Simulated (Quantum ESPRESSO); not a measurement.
# Electron bands of PbO₂

A single layer of PbO₂ with a hexagonal cell, 2.1 Å from its lowest to its highest nuclei; a = 3.421 Å in the plane. The plot shows bands calculated in Quantum ESPRESSO with the PBE functional (a plane-wave cutoff of 1034 eV). Dots are the computed points. Zero is the top of the valence band.

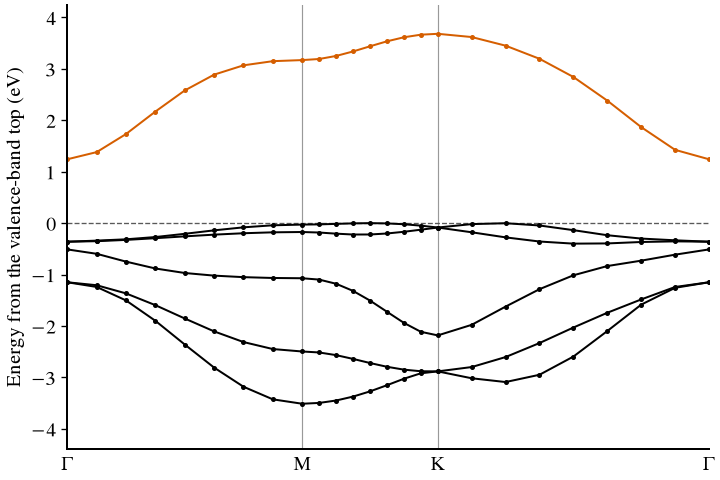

On the lines shown, the highest filled state is between M and K (about 50 % of the way from M), the lowest empty one at Γ. That makes an indirect gap of 1.24 eV. Vertical transitions start at 1.60 eV, at Γ. Another maximum, between K and Γ (about 25 % of the way from K), lies only 2 meV lower. The uppermost set of filled bands, five in number, spans 3.5 eV on these lines. PBE as a rule gives too small a gap, so the measured one is probably larger. Spin–orbit coupling is left out.

Measured cost of this study's runs, whether or not they are used above (Quantum ESPRESSO's pw.x, PBE, PbO2, 3 atoms, cutoff 76 Ry), all on 4 MPI ranks of Arm Neoverse V2, shared host:

| run | k-mesh | wall time |
| --- | --- | --- |
| SCF | 12×12×1 | 15 s |
| bands at fixed density | – | 6.5 s |

Each time is that of one step. Some steps read the files of earlier runs, which need not all be listed here.

[This study's Quantum ESPRESSO runs used version 7.5.]
